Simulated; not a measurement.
# ZrSi4Ru: a trial structure relaxed

Aim: relax a trial structure of ZrSi4Ru and see where it ends.

Computed with an electronic-structure code (DFT PBE, scalar-relativistic, plane waves, PAW, unless a step's input says otherwise).

## Step 1: The system as given

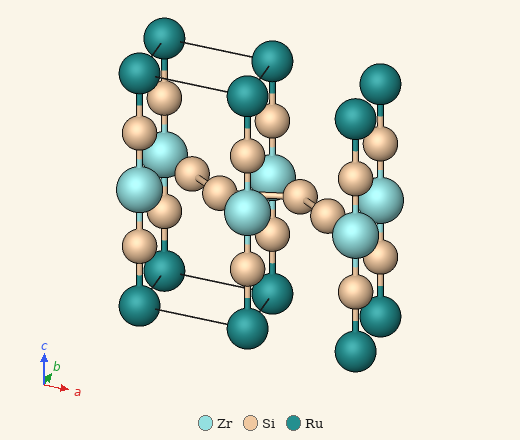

Start, viewed slightly off an axis; zirconium light teal, silicon light orange, ruthenium teal. 2×1×1 cells are drawn. Atoms on the faces are drawn again on the opposite ones.

Coordinates:

```cif
data_structure
_symmetry_space_group_name_H-M 'P6/mmm'
_symmetry_Int_Tables_number 191
_cell_length_a 4.0521
_cell_length_b 4.0521
_cell_length_c 6.8854
_cell_angle_alpha 90.000
_cell_angle_beta 90.000
_cell_angle_gamma 120.000
_cell_volume 97.91
loop_
_atom_site_label
_atom_site_type_symbol
_atom_site_symmetry_multiplicity
_atom_site_Wyckoff_symbol
_atom_site_fract_x
_atom_site_fract_y
_atom_site_fract_z
_atom_site_occupancy
Zr1 Zr 1 b 0.00000 0.00000 0.50000 1
Si1 Si 2 d 0.33333 0.66667 0.50000 1
Si2 Si 2 e 0.00000 0.00000 0.25635 1
Ru1 Ru 1 a 0.00000 0.00000 0.00000 1
```

Recipe of the guess: random cell by space group and Wyckoff sites (P6/mmm, No. 191). Lengths come from tabulated atomic sizes and are only a guess.

## Step 2: Probe: one point on a coarse mesh

Contents of input.yaml:

```yaml
crystal:
  lattice:
    - [4.05214574, 0.0, 0.0]
    - [-2.02607287, 3.50926115, 0.0]
    - [0.0, 0.0, 6.88538843]
  atoms:
    - { symbol: Zr, position: [0.0, 0.0, 0.5] }
    - { symbol: Si, position: [0.33333333, 0.66666667, 0.5] }
    - { symbol: Si, position: [0.66666667, 0.33333333, 0.5] }
    - { symbol: Si, position: [0.0, 0.0, 0.25634676] }
    - { symbol: Si, position: [0.0, 0.0, 0.74365324] }
    - { symbol: Ru, position: [0.0, 0.0, 0.0] }
basis:
  ecutwfc: 420
kpoints:
  mp_grid: { grid: [6, 6, 4] }
hamiltonian:
  xc: pbe
scf:
  occupations: { method: gaussian, width: 0.1 }
  lower_state_search: "off"
output:
  forces: true
  stress: true
  eigenvalues: true
```

Launch:

```
dft run input.yaml --threads 1 --pin off --max-ram 2560MiB --backend cpu --events-out ev --progress --plain --runs-dir out
```

What it wrote (excerpt; [...] marks lines left out):

```text
[...]
SCF converged after 11 iterations
Free energy (F): -12573.154149 eV
[...]
E sigma→0 (E₀):  -12573.143569 eV
Entropy (-TS):   -0.021161 eV (-3.527 meV/atom)
Fermi energy:    11.485777 eV
[...]
--- Forces (eV/Å), atoms counted from 1 ---
  atom   1  Zr    -0.00000000     0.00000000     0.00000000
  atom   2  Si    -0.00000000    -0.00000000     0.00000000
  atom   3  Si    -0.00000000     0.00000000     0.00000000
  atom   4  Si     0.00000000    -0.00000000   -14.63278470
  atom   5  Si    -0.00000000     0.00000000    14.63278470
  atom   6  Ru    -0.00000000     0.00000000     0.00000000
[...]
--- Stress (GPa, compression-positive) ---
       36.597700      -0.000000       0.000000
       -0.000000      36.597700      -0.000000
        0.000000      -0.000000     257.389780
  P = ⅓ Tr σ = 110.1951 GPa (1101.951 kbar)
--- Band table (eV; the first three rows and the last of 21) ---
  k-point 0: bands = ["-60.1914", "-36.3704", "-31.8869", "-29.8557", "-29.8557", "-17.4374", "-14.5615", "-14.5615", "-1.1803", "2.9504", "4.5850", "5.3309", "5.3309", "6.9635", "6.9635", "7.7969", "9.1884", "9.1884", "9.9662", "10.0052", "10.9586", "10.9586", "11.7463", "12.0887", [...]
[...]
```

It took 4.6 s on 1 thread of Arm Neoverse V2, shared host; peak memory 0.38 GiB.

The probe gives pressure 110.2 GPa, largest force 14.63 eV/Å, gap on this mesh none (metal). A guess like this is first relaxed loosely on the coarse mesh.

[end of part 1 of 4]
